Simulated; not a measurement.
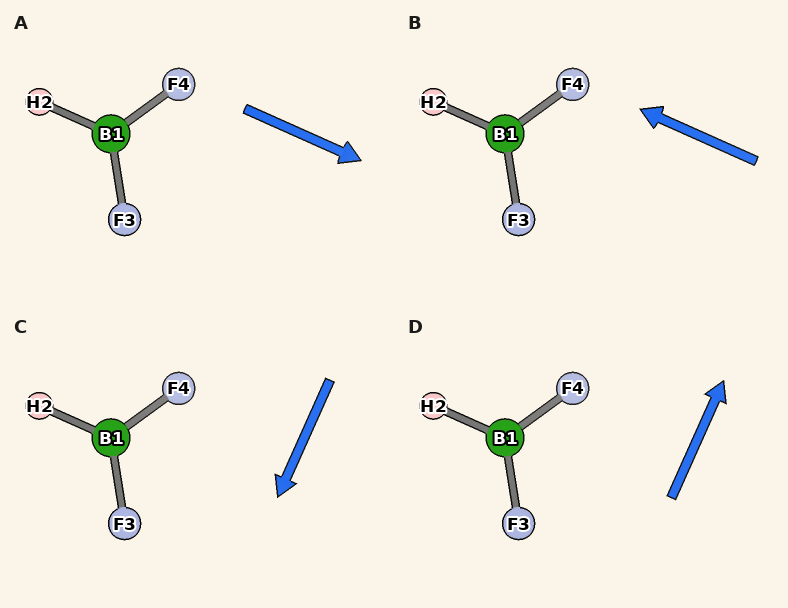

The same molecule four times, each with an arrow. The computed structure is the end point of a PBE0-D4/def2-TZVP optimisation. Properties computed with RKS PBE0-D4/def2-TZVP.

**Which arrow points along the dipole moment, from the negative to the positive end?**

B. The dipole moment is 0.89 D; it points from the side of F3, F4 to the side of H2 (the outermost atoms at the two ends).

The PBE0-D4/def2-TZVP relaxation behind this (4 atoms in its input) took 3 s of wall time on 4 threads of Arm Neoverse V1. The host was shared with other jobs. The program was a development build.
